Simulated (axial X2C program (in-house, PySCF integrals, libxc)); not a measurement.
# Relativistic diatomic calculation for FrP

System: FrP, single determinant with Ω = 2 (not the lowest found).
Method: PBE0, two-component X2C with atomic mean-field Coulomb and Gaunt terms, Fr dyall-cv3z, P dyall-v3z (cores contracted) (axial X2C program (in-house, PySCF integrals, libxc)).

## Results in brief

```
                 quantity                                                                  value
                  outcome                                                              converged
           bond length rₑ                                                                3.080 Å
                       ωₑ                                                             179.3 cm⁻¹
    energy at the minimum                                                   −24622.56804 hartree
depth below the fragments                                                                1.01 eV
                 hardware  1 thread of AMD EPYC (Zen 5), 24 GiB of memory available, shared host
                wall time                                                                  7.8 s
              peak memory                                                               0.99 GiB
```

## Notes

Caveats: 9 of the 10 points asked for were kept.

## The input
```
{"zs": [87, 15], "q": 0, "bas": ["dyall-cv3z", "dyall-v3z"], "levels": ["PBE0", "HF", "TPSS"], "cc": true, "r0": 3.2, "thr": -2.0, "nmax": 90, "npts": 10, "nst": 2, "ntry": 6}
```

The line is the task of a batch: nuclear charges, charge, bases, the levels to run, a first guess of the distance and further settings. This report covers PBE0 with spin-orbit coupling. The log is that of the reference distance 3.329 Å, started from orbitals converged before.

The run was one of a batch that the task file lists, launched with:
```bash
python <driver script> task.json out
```

## Log
```
two-component X2C + atomic mean field  PBE0
basis functions 227  fitting functions 1218  grid points 5084
iter        total energy     max residual
   1     -24622.565151280     1.94e-05
   2     -24622.565151280     1.37e-06
converged
one-electron -33931.28323637  Coulomb 9588.41090201  exact exchange -113.75266737  xc functional -348.36191930  nuclear repulsion 207.44255339  atomic mean-field constant -25.02078364
```

## The points of the curve

```csv
R (Å),E (hartree),"dipole (D; origin at the first atom, positive when the second is positive)",highest filled (eV),lowest empty (eV)
2.896,−24622.565613,−8.76,−3.60,−1.61
3.029,−24622.567876,−9.46,−3.45,−1.65
3.129,−24622.567900,−9.98,−3.34,−1.68
3.229,−24622.566900,−10.50,−3.23,−1.70
3.329,−24622.565151,−11.02,−3.14,−1.73
3.446,−24622.562441,−11.63,−3.03,−1.77
3.562,−24622.559256,−12.22,−2.92,−1.81
3.712,−24622.554747,−12.97,−2.80,−1.87
3.895,−24622.549052,−12.83,−2.72,−1.91
```

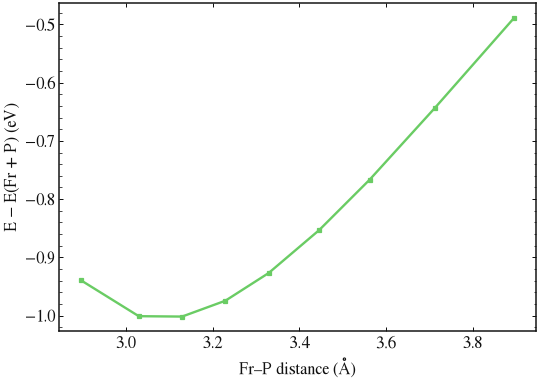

**Figure 1.** Energy at 9 bond lengths, for one set of occupations held fixed; the line joins the points. A polynomial of degree 6 through 8 points gives rₑ = 3.080 Å, ωₑ = 179.3 cm⁻¹, ωₑxₑ = 0.50 cm⁻¹ and Bₑ = 0.06534 cm⁻¹. The minimum lies 1.01 eV below Fr + P, each computed as one determinant at the same level.

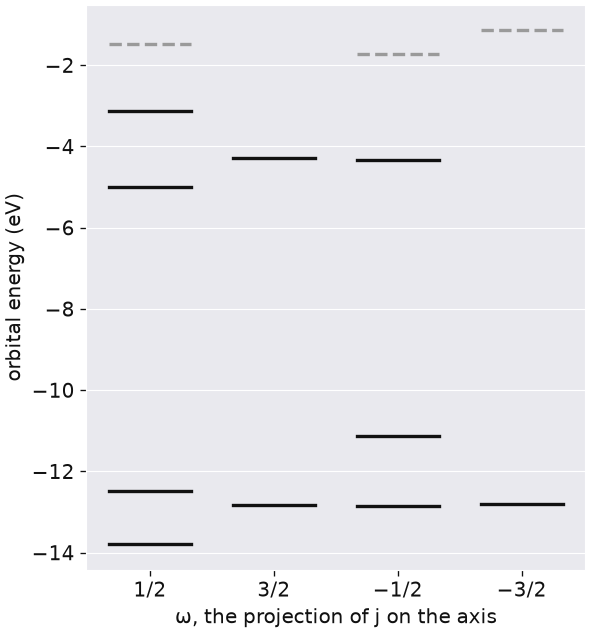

**Figure 2.** Orbital energies near the frontier at 3.33 Å, filled (solid) and empty (dashed). The highest filled spinor (1/2; 87 % P p, 9 % Fr d) lies at −3.14 eV, the lowest empty one (−1/2; 68 % Fr s, 24 % P p) at −1.73 eV.
